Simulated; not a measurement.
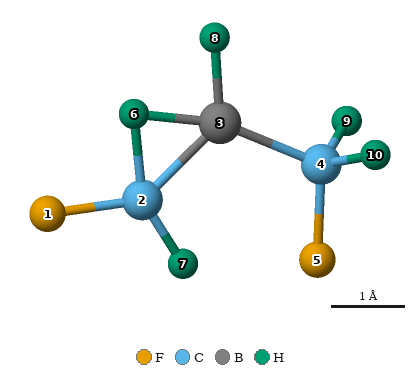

*The structure as given in the input (ball-and-stick view, seen at a tilt; atoms are numbered from 1 in the order of the input).*

Bond lengths as drawn: B–C 1.51 to 1.59 Å, B–H 1.23 Å, C–F 1.35 to 1.37 Å and C–H 1.11 to 1.25 Å.

# C2H5BF2: molecular dynamics (part 1 of 4)

System: C2H5BF2.
Method: RKS LDA/def2-SVP.

It belongs to a series of runs on one base structure; here: dynamics from the highest image of the converged band. Figures and captions count atoms from 1; the log counts them from 0 in places.

**Input file**
```yaml
crystal:
  periodic: [false, false, false]
  atoms:
    - { symbol: F, position_ang: [0.379711, -2.520234, -0.713701] }
    - { symbol: C, position_ang: [0.231, -1.197756, -0.500183] }
    - { symbol: B, position_ang: [-0.14865, -0.20944, 0.581323] }
    - { symbol: C, position_ang: [-0.084127, 1.280604, 0.034659] }
    - { symbol: F, position_ang: [0.30676, 1.357843, -1.271193] }
    - { symbol: H, position_ang: [-0.100058, -1.438697, 0.680602] }
    - { symbol: H, position_ang: [0.446165, -0.535795, -1.367049] }
    - { symbol: H, position_ang: [-0.481519, -0.404552, 1.750309] }
    - { symbol: H, position_ang: [-1.092013, 1.748649, 0.143025] }
    - { symbol: H, position_ang: [0.625932, 1.868178, 0.665206] }
basis:
  gaussian: { orbitals: def2-SVP }
hamiltonian:
  xc: lda
md:
  timestep: 0.5
  n_steps: 200
  ensemble: nve
  temperature: 100.0
  initial_velocities: maxwell_boltzmann
  seed: 7580
```

Launch command:
```bash
dft run input.yaml --threads 2 --pin off --max-ram 3072MiB --backend cpu --events-out ev --progress --plain --runs-dir out
```

**What the program printed**
```
Engine: dft, aarch64-unknown-linux-gnu
Functional definition: SPW92
  exchange = slater_x
  correlation = pw_c
1056 factors; their error is unknown
mean field evaluation 1: about -8186.8487 eV, gradient 4.7e1 eV
mean field evaluation 2: about -8180.6933 eV, gradient 6.7e1 eV
mean field evaluation 4: about -8192.8514 eV, gradient 4.4e0 eV
mean field evaluation 8: about -8192.8785 eV, gradient 2.5e-1 eV
mean field evaluation 16: about -8192.8289 eV, gradient 1.7e-4 eV
mean field -8192.82886378 eV, -301.0809074452 hartree, gradient 3.7e-5 eV, S^2 0.000000; 0 other end points of the search recorded, 0 dependent functions left out
the calculation of the forces begins
reference -8192.82888905 eV, -301.0809083736 hartree; 20, 20 occupied and 75, 75 virtual orbitals, 1056 factors
md step     0: t =     0.00 fs  T =   100.0 K  F+E_penalty+E_count = -8192.82886378 eV  E_kin = 0.103408 eV  conserved = -8192.72545578 eV  (28 SCF iters)
these checks for a lower state are left out or cut short: starts, cluster_reference, orbital_swaps, neighbouring_geometries, increment
1056 factors; their error is unknown
mean field -8192.82560523 eV, -301.0807876957 hartree, gradient 1.2e-5 eV, S^2 0.000000; 0 other end points of the search recorded, 0 dependent functions left out
the calculation of the forces begins
reference -8192.82563048 eV, -301.0807886234 hartree; 20, 20 occupied and 75, 75 virtual orbitals, 1056 factors
md step     1: t =     0.50 fs  T =    96.9 K  F+E_penalty+E_count = -8192.82560523 eV  E_kin = 0.100183 eV  conserved = -8192.72542250 eV  (33 SCF iters)
[... from here on the SCF iterations and repeated set-up lines of each step are left out, up to the last step ...]
md step     2: t =     1.00 fs  T =    88.3 K  F+E_penalty+E_count = -8192.81658410 eV  E_kin = 0.091302 eV  conserved = -8192.72528179 eV  (32 SCF iters)
md step     3: t =     1.50 fs  T =    76.4 K  F+E_penalty+E_count = -8192.80408661 eV  E_kin = 0.079018 eV  conserved = -8192.72506897 eV  (33 SCF iters)
md step     4: t =     2.00 fs  T =    64.4 K  F+E_penalty+E_count = -8192.79148082 eV  E_kin = 0.066626 eV  conserved = -8192.72485517 eV  (32 SCF iters)
md step     5: t =     2.50 fs  T =    55.5 K  F+E_penalty+E_count = -8192.78211634 eV  E_kin = 0.057397 eV  conserved = -8192.72471941 eV  (32 SCF iters)
md step     6: t =     3.00 fs  T =    51.6 K  F+E_penalty+E_count = -8192.77811350 eV  E_kin = 0.053402 eV  conserved = -8192.72471135 eV  (32 SCF iters)
md step     7: t =     3.50 fs  T =    53.0 K  F+E_penalty+E_count = -8192.77960963 eV  E_kin = 0.054785 eV  conserved = -8192.72482478 eV  (32 SCF iters)
md step     8: t =     4.00 fs  T =    57.9 K  F+E_penalty+E_count = -8192.78484871 eV  E_kin = 0.059846 eV  conserved = -8192.72500286 eV  (32 SCF iters)
md step     9: t =     4.50 fs  T =    63.7 K  F+E_penalty+E_count = -8192.79103925 eV  E_kin = 0.065869 eV  conserved = -8192.72517014 eV  (32 SCF iters)
md step    10: t =     5.00 fs  T =    67.9 K  F+E_penalty+E_count = -8192.79551018 eV  E_kin = 0.070242 eV  conserved = -8192.72526815 eV  (32 SCF iters)
md step    11: t =     5.50 fs  T =    69.0 K  F+E_penalty+E_count = -8192.79663109 eV  E_kin = 0.071357 eV  conserved = -8192.72527380 eV  (32 SCF iters)
md step    12: t =     6.00 fs  T =    66.7 K  F+E_penalty+E_count = -8192.79420449 eV  E_kin = 0.069007 eV  conserved = -8192.72519711 eV  (32 SCF iters)
md step    13: t =     6.50 fs  T =    62.2 K  F+E_penalty+E_count = -8192.78934305 eV  E_kin = 0.064275 eV  conserved = -8192.72506767 eV  (32 SCF iters)
md step    14: t =     7.00 fs  T =    57.2 K  F+E_penalty+E_count = -8192.78402592 eV  E_kin = 0.059105 eV  conserved = -8192.72492048 eV  (32 SCF iters)
md step    15: t =     7.50 fs  T =    53.9 K  F+E_penalty+E_count = -8192.78055040 eV  E_kin = 0.055764 eV  conserved = -8192.72478688 eV  (32 SCF iters)
md step    16: t =     8.00 fs  T =    54.5 K  F+E_penalty+E_count = -8192.78102826 eV  E_kin = 0.056339 eV  conserved = -8192.72468976 eV  (32 SCF iters)
md step    17: t =     8.50 fs  T =    60.3 K  F+E_penalty+E_count = -8192.78700368 eV  E_kin = 0.062360 eV  conserved = -8192.72464367 eV  (29 SCF iters)
md step    18: t =     9.00 fs  T =    72.1 K  F+E_penalty+E_count = -8192.79921484 eV  E_kin = 0.074561 eV  conserved = -8192.72465360 eV  (32 SCF iters)
md step    19: t =     9.50 fs  T =    89.7 K  F+E_penalty+E_count = -8192.81751404 eV  E_kin = 0.092800 eV  conserved = -8192.72471432 eV  (32 SCF iters)
md step    20: t =    10.00 fs  T =   112.3 K  F+E_penalty+E_count = -8192.84096101 eV  E_kin = 0.116152 eV  conserved = -8192.72480887 eV  (32 SCF iters)
md step    21: t =    10.50 fs  T =   138.5 K  F+E_penalty+E_count = -8192.86810789 eV  E_kin = 0.143200 eV  conserved = -8192.72490792 eV  (32 SCF iters)
md step    22: t =    11.00 fs  T =   166.8 K  F+E_penalty+E_count = -8192.89747776 eV  E_kin = 0.172505 eV  conserved = -8192.72497315 eV  (32 SCF iters)
md step    23: t =    11.50 fs  T =   196.5 K  F+E_penalty+E_count = -8192.92818139 eV  E_kin = 0.203217 eV  conserved = -8192.72496483 eV  (31 SCF iters)
md step    24: t =    12.00 fs  T =   227.9 K  F+E_penalty+E_count = -8192.96053522 eV  E_kin = 0.235678 eV  conserved = -8192.72485707 eV  (31 SCF iters)
md step    25: t =    12.50 fs  T =   262.8 K  F+E_penalty+E_count = -8192.99644625 eV  E_kin = 0.271790 eV  conserved = -8192.72465599 eV  (31 SCF iters)
md step    26: t =    13.00 fs  T =   304.5 K  F+E_penalty+E_count = -8193.03930074 eV  E_kin = 0.314891 eV  conserved = -8192.72441011 eV  (31 SCF iters)
md step    27: t =    13.50 fs  T =   356.9 K  F+E_penalty+E_count = -8193.09321387 eV  E_kin = 0.369013 eV  conserved = -8192.72420131 eV  (31 SCF iters)
md step    28: t =    14.00 fs  T =   423.2 K  F+E_penalty+E_count = -8193.16178649 eV  E_kin = 0.437671 eV  conserved = -8192.72411545 eV  (30 SCF iters)
md step    29: t =    14.50 fs  T =   505.4 K  F+E_penalty+E_count = -8193.24682937 eV  E_kin = 0.522627 eV  conserved = -8192.72420264 eV  (30 SCF iters)
md step    30: t =    15.00 fs  T =   602.6 K  F+E_penalty+E_count = -8193.34762614 eV  E_kin = 0.623170 eV  conserved = -8192.72445635 eV  (30 SCF iters)
md step    31: t =    15.50 fs  T =   712.0 K  F+E_penalty+E_count = -8193.46104121 eV  E_kin = 0.736217 eV  conserved = -8192.72482444 eV  (32 SCF iters)
md step    32: t =    16.00 fs  T =   828.8 K  F+E_penalty+E_count = -8193.58231437 eV  E_kin = 0.857074 eV  conserved = -8192.72523994 eV  (31 SCF iters)
md step    33: t =    16.50 fs  T =   948.1 K  F+E_penalty+E_count = -8193.70608240 eV  E_kin = 0.980435 eV  conserved = -8192.72564737 eV  (31 SCF iters)
md step    34: t =    17.00 fs  T =  1064.9 K  F+E_penalty+E_count = -8193.82722043 eV  E_kin = 1.101208 eV  conserved = -8192.72601256 eV  (31 SCF iters)
md step    35: t =    17.50 fs  T =  1175.0 K  F+E_penalty+E_count = -8193.94133603 eV  E_kin = 1.215015 eV  conserved = -8192.72632107 eV  (30 SCF iters)
md step    36: t =    18.00 fs  T =  1274.9 K  F+E_penalty+E_count = -8194.04494410 eV  E_kin = 1.318375 eV  conserved = -8192.72656937 eV  (30 SCF iters)
md step    37: t =    18.50 fs  T =  1362.3 K  F+E_penalty+E_count = -8194.13545609 eV  E_kin = 1.408698 eV  conserved = -8192.72675768 eV  (30 SCF iters)
md step    38: t =    19.00 fs  T =  1435.3 K  F+E_penalty+E_count = -8194.21110059 eV  E_kin = 1.484213 eV  conserved = -8192.72688769 eV  (30 SCF iters)
md step    39: t =    19.50 fs  T =  1493.0 K  F+E_penalty+E_count = -8194.27082451 eV  E_kin = 1.543859 eV  conserved = -8192.72696517 eV  (31 SCF iters)
md step    40: t =    20.00 fs  T =  1534.9 K  F+E_penalty+E_count = -8194.31416009 eV  E_kin = 1.587158 eV  conserved = -8192.72700229 eV  (30 SCF iters)
md step    41: t =    20.50 fs  T =  1560.8 K  F+E_penalty+E_count = -8194.34105086 eV  E_kin = 1.614044 eV  conserved = -8192.72700732 eV  (30 SCF iters)
md step    42: t =    21.00 fs  T =  1571.2 K  F+E_penalty+E_count = -8194.35173239 eV  E_kin = 1.624747 eV  conserved = -8192.72698498 eV  (30 SCF iters)
md step    43: t =    21.50 fs  T =  1566.4 K  F+E_penalty+E_count = -8194.34669288 eV  E_kin = 1.619756 eV  conserved = -8192.72693645 eV  (29 SCF iters)
md step    44: t =    22.00 fs  T =  1547.1 K  F+E_penalty+E_count = -8194.32672317 eV  E_kin = 1.599870 eV  conserved = -8192.72685340 eV  (29 SCF iters)
md step    45: t =    22.50 fs  T =  1514.8 K  F+E_penalty+E_count = -8194.29310778 eV  E_kin = 1.566390 eV  conserved = -8192.72671783 eV  (30 SCF iters)
md step    46: t =    23.00 fs  T =  1471.3 K  F+E_penalty+E_count = -8194.24793974 eV  E_kin = 1.521429 eV  conserved = -8192.72651057 eV  (30 SCF iters)
md step    47: t =    23.50 fs  T =  1419.8 K  F+E_penalty+E_count = -8194.19442760 eV  E_kin = 1.468202 eV  conserved = -8192.72622547 eV  (30 SCF iters)
md step    48: t =    24.00 fs  T =  1364.6 K  F+E_penalty+E_count = -8194.13696695 eV  E_kin = 1.411078 eV  conserved = -8192.72588876 eV  (30 SCF iters)
md step    49: t =    24.50 fs  T =  1310.5 K  F+E_penalty+E_count = -8194.08072885 eV  E_kin = 1.355170 eV  conserved = -8192.72555864 eV  (30 SCF iters)
md step    50: t =    25.00 fs  T =  1262.4 K  F+E_penalty+E_count = -8194.03075821 eV  E_kin = 1.305451 eV  conserved = -8192.72530675 eV  (31 SCF iters)
md step    51: t =    25.50 fs  T =  1224.0 K  F+E_penalty+E_count = -8193.99087576 eV  E_kin = 1.265688 eV  conserved = -8192.72518782 eV  (31 SCF iters)
md step    52: t =    26.00 fs  T =  1196.8 K  F+E_penalty+E_count = -8193.96284763 eV  E_kin = 1.237634 eV  conserved = -8192.72521322 eV  (30 SCF iters)
md step    53: t =    26.50 fs  T =  1180.7 K  F+E_penalty+E_count = -8193.94623000 eV  E_kin = 1.220889 eV  conserved = -8192.72534113 eV  (31 SCF iters)
md step    54: t =    27.00 fs  T =  1173.5 K  F+E_penalty+E_count = -8193.93900418 eV  E_kin = 1.213506 eV  conserved = -8192.72549866 eV  (30 SCF iters)
md step    55: t =    27.50 fs  T =  1173.1 K  F+E_penalty+E_count = -8193.93866832 eV  E_kin = 1.213045 eV  conserved = -8192.72562358 eV  (30 SCF iters)
md step    56: t =    28.00 fs  T =  1177.4 K  F+E_penalty+E_count = -8193.94320393 eV  E_kin = 1.217512 eV  conserved = -8192.72569167 eV  (29 SCF iters)
md step    57: t =    28.50 fs  T =  1185.4 K  F+E_penalty+E_count = -8193.95151982 eV  E_kin = 1.225809 eV  conserved = -8192.72571123 eV  (30 SCF iters)
md step    58: t =    29.00 fs  T =  1196.9 K  F+E_penalty+E_count = -8193.96338812 eV  E_kin = 1.237681 eV  conserved = -8192.72570665 eV  (30 SCF iters)
md step    59: t =    29.50 fs  T =  1212.0 K  F+E_penalty+E_count = -8193.97906395 eV  E_kin = 1.253345 eV  conserved = -8192.72571903 eV  (31 SCF iters)
md step    60: t =    30.00 fs  T =  1230.9 K  F+E_penalty+E_count = -8193.99864900 eV  E_kin = 1.272842 eV  conserved = -8192.72580673 eV  (30 SCF iters)
md step    61: t =    30.50 fs  T =  1252.6 K  F+E_penalty+E_count = -8194.02127542 eV  E_kin = 1.295255 eV  conserved = -8192.72602061 eV  (29 SCF iters)
md step    62: t =    31.00 fs  T =  1274.5 K  F+E_penalty+E_count = -8194.04438279 eV  E_kin = 1.317985 eV  conserved = -8192.72639807 eV  (31 SCF iters)
md step    63: t =    31.50 fs  T =  1292.2 K  F+E_penalty+E_count = -8194.06322117 eV  E_kin = 1.336258 eV  conserved = -8192.72696301 eV  (31 SCF iters)
md step    64: t =    32.00 fs  T =  1298.8 K  F+E_penalty+E_count = -8194.07075903 eV  E_kin = 1.343096 eV  conserved = -8192.72766302 eV  (31 SCF iters)
md step    65: t =    32.50 fs  T =  1286.8 K  F+E_penalty+E_count = -8194.05887620 eV  E_kin = 1.330608 eV  conserved = -8192.72826783 eV  (30 SCF iters)
md step    66: t =    33.00 fs  T =  1251.2 K  F+E_penalty+E_count = -8194.02213880 eV  E_kin = 1.293818 eV  conserved = -8192.72832049 eV  (31 SCF iters)
md step    67: t =    33.50 fs  T =  1196.6 K  F+E_penalty+E_count = -8193.96462134 eV  E_kin = 1.237350 eV  conserved = -8192.72727100 eV  (31 SCF iters)
md step    68: t =    34.00 fs  T =  1143.3 K  F+E_penalty+E_count = -8193.90727689 eV  E_kin = 1.182285 eV  conserved = -8192.72499191 eV  (30 SCF iters)
md step    69: t =    34.50 fs  T =  1127.2 K  F+E_penalty+E_count = -8193.88810886 eV  E_kin = 1.165642 eV  conserved = -8192.72246722 eV  (30 SCF iters)
md step    70: t =    35.00 fs  T =  1184.4 K  F+E_penalty+E_count = -8193.94631014 eV  E_kin = 1.224726 eV  conserved = -8192.72158431 eV  (30 SCF iters)
md step    71: t =    35.50 fs  T =  1326.4 K  F+E_penalty+E_count = -8194.09501913 eV  E_kin = 1.371581 eV  conserved = -8192.72343848 eV  (30 SCF iters)
md step    72: t =    36.00 fs  T =  1527.4 K  F+E_penalty+E_count = -8194.30646088 eV  E_kin = 1.579450 eV  conserved = -8192.72701138 eV  (30 SCF iters)
md step    73: t =    36.50 fs  T =  1737.2 K  F+E_penalty+E_count = -8194.52663677 eV  E_kin = 1.796422 eV  conserved = -8192.73021503 eV  (30 SCF iters)
md step    74: t =    37.00 fs  T =  1908.4 K  F+E_penalty+E_count = -8194.70528005 eV  E_kin = 1.973467 eV  conserved = -8192.73181274 eV  (29 SCF iters)
md step    75: t =    37.50 fs  T =  2014.3 K  F+E_penalty+E_count = -8194.81480272 eV  E_kin = 2.082931 eV  conserved = -8192.73187178 eV  (29 SCF iters)
md step    76: t =    38.00 fs  T =  2049.8 K  F+E_penalty+E_count = -8194.85071277 eV  E_kin = 2.119678 eV  conserved = -8192.73103455 eV  (28 SCF iters)
md step    77: t =    38.50 fs  T =  2024.0 K  F+E_penalty+E_count = -8194.82287493 eV  E_kin = 2.093008 eV  conserved = -8192.72986645 eV  (29 SCF iters)
md step    78: t =    39.00 fs  T =  1951.9 K  F+E_penalty+E_count = -8194.74710966 eV  E_kin = 2.018429 eV  conserved = -8192.72868078 eV  (28 SCF iters)
md step    79: t =    39.50 fs  T =  1849.6 K  F+E_penalty+E_count = -8194.64027540 eV  E_kin = 1.912680 eV  conserved = -8192.72759514 eV  (30 SCF iters)
md step    80: t =    40.00 fs  T =  1732.6 K  F+E_penalty+E_count = -8194.51823291 eV  E_kin = 1.791597 eV  conserved = -8192.72663621 eV  (30 SCF iters)
md step    81: t =    40.50 fs  T =  1614.4 K  F+E_penalty+E_count = -8194.39523489 eV  E_kin = 1.669422 eV  conserved = -8192.72581302 eV  (30 SCF iters)
md step    82: t =    41.00 fs  T =  1507.2 K  F+E_penalty+E_count = -8194.28369586 eV  E_kin = 1.558562 eV  conserved = -8192.72513389 eV  (31 SCF iters)
md step    83: t =    41.50 fs  T =  1420.9 K  F+E_penalty+E_count = -8194.19398613 eV  E_kin = 1.469373 eV  conserved = -8192.72461337 eV  (31 SCF iters)
md step    84: t =    42.00 fs  T =  1363.4 K  F+E_penalty+E_count = -8194.13413195 eV  E_kin = 1.409857 eV  conserved = -8192.72427526 eV  (30 SCF iters)
md step    85: t =    42.50 fs  T =  1339.6 K  F+E_penalty+E_count = -8194.10940296 eV  E_kin = 1.385255 eV  conserved = -8192.72414800 eV  (30 SCF iters)
md step    86: t =    43.00 fs  T =  1351.5 K  F+E_penalty+E_count = -8194.12183535 eV  E_kin = 1.397569 eV  conserved = -8192.72426615 eV  (30 SCF iters)
md step    87: t =    43.50 fs  T =  1397.4 K  F+E_penalty+E_count = -8194.16967466 eV  E_kin = 1.444996 eV  conserved = -8192.72467820 eV  (31 SCF iters)
md step    88: t =    44.00 fs  T =  1471.1 K  F+E_penalty+E_count = -8194.24665525 eV  E_kin = 1.521204 eV  conserved = -8192.72545112 eV  (31 SCF iters)
md step    89: t =    44.50 fs  T =  1561.2 K  F+E_penalty+E_count = -8194.34108098 eV  E_kin = 1.614423 eV  conserved = -8192.72665820 eV  (31 SCF iters)
md step    90: t =    45.00 fs  T =  1650.4 K  F+E_penalty+E_count = -8194.43493908 eV  E_kin = 1.706615 eV  conserved = -8192.72832432 eV  (30 SCF iters)
md step    91: t =    45.50 fs  T =  1715.2 K  F+E_penalty+E_count = -8194.50395648 eV  E_kin = 1.773682 eV  conserved = -8192.73027467 eV  (30 SCF iters)
md step    92: t =    46.00 fs  T =  1730.0 K  F+E_penalty+E_count = -8194.52087228 eV  E_kin = 1.789002 eV  conserved = -8192.73187061 eV  (30 SCF iters)
md step    93: t =    46.50 fs  T =  1676.5 K  F+E_penalty+E_count = -8194.46552444 eV  E_kin = 1.733675 eV  conserved = -8192.73184966 eV  (29 SCF iters)
md step    94: t =    47.00 fs  T =  1561.0 K  F+E_penalty+E_count = -8194.34309754 eV  E_kin = 1.614159 eV  conserved = -8192.72893882 eV  (30 SCF iters)
md step    95: t =    47.50 fs  T =  1427.8 K  F+E_penalty+E_count = -8194.20024777 eV  E_kin = 1.476477 eV  conserved = -8192.72377115 eV  (28 SCF iters)
md step    96: t =    48.00 fs  T =  1346.9 K  F+E_penalty+E_count = -8194.11286803 eV  E_kin = 1.392807 eV  conserved = -8192.72006125 eV  (29 SCF iters)
md step    97: t =    48.50 fs  T =  1365.7 K  F+E_penalty+E_count = -8194.13358359 eV  E_kin = 1.412288 eV  conserved = -8192.72129584 eV  (28 SCF iters)
md step    98: t =    49.00 fs  T =  1468.8 K  F+E_penalty+E_count = -8194.24505743 eV  E_kin = 1.518896 eV  conserved = -8192.72616163 eV  (28 SCF iters)
md step    99: t =    49.50 fs  T =  1592.4 K  F+E_penalty+E_count = -8194.37711615 eV  E_kin = 1.646706 eV  conserved = -8192.73041054 eV  (28 SCF iters)
md step   100: t =    50.00 fs  T =  1675.7 K  F+E_penalty+E_count = -8194.46466683 eV  E_kin = 1.732852 eV  conserved = -8192.73181492 eV  (29 SCF iters)
md step   101: t =    50.50 fs  T =  1692.9 K  F+E_penalty+E_count = -8194.48158991 eV  E_kin = 1.750628 eV  conserved = -8192.73096171 eV  (29 SCF iters)
md step   102: t =    51.00 fs  T =  1650.1 K  F+E_penalty+E_count = -8194.43557355 eV  E_kin = 1.706321 eV  conserved = -8192.72925263 eV  (29 SCF iters)
md step   103: t =    51.50 fs  T =  1567.9 K  F+E_penalty+E_count = -8194.34896467 eV  E_kin = 1.621348 eV  conserved = -8192.72761679 eV  (31 SCF iters)
md step   104: t =    52.00 fs  T =  1468.3 K  F+E_penalty+E_count = -8194.24474277 eV  E_kin = 1.518350 eV  conserved = -8192.72639284 eV  (30 SCF iters)
md step   105: t =    52.50 fs  T =  1368.5 K  F+E_penalty+E_count = -8194.14076335 eV  E_kin = 1.415171 eV  conserved = -8192.72559191 eV  (30 SCF iters)
md step   106: t =    53.00 fs  T =  1280.3 K  F+E_penalty+E_count = -8194.04902061 eV  E_kin = 1.323904 eV  conserved = -8192.72511652 eV  (30 SCF iters)
md step   107: t =    53.50 fs  T =  1210.6 K  F+E_penalty+E_count = -8193.97677386 eV  E_kin = 1.251907 eV  conserved = -8192.72486653 eV  (30 SCF iters)
md step   108: t =    54.00 fs  T =  1163.5 K  F+E_penalty+E_count = -8193.92789280 eV  E_kin = 1.203121 eV  conserved = -8192.72477163 eV  (30 SCF iters)
md step   109: t =    54.50 fs  T =  1140.2 K  F+E_penalty+E_count = -8193.90384833 eV  E_kin = 1.179054 eV  conserved = -8192.72479448 eV  (30 SCF iters)
```

Run time: the LDA/def2-SVP dynamics run behind this (10 atoms in its input) took 3.1 min on 2 threads of Arm Neoverse V1, with a peak memory of 0.12 GiB. The host was shared, so the time is rough. The program was a development build.
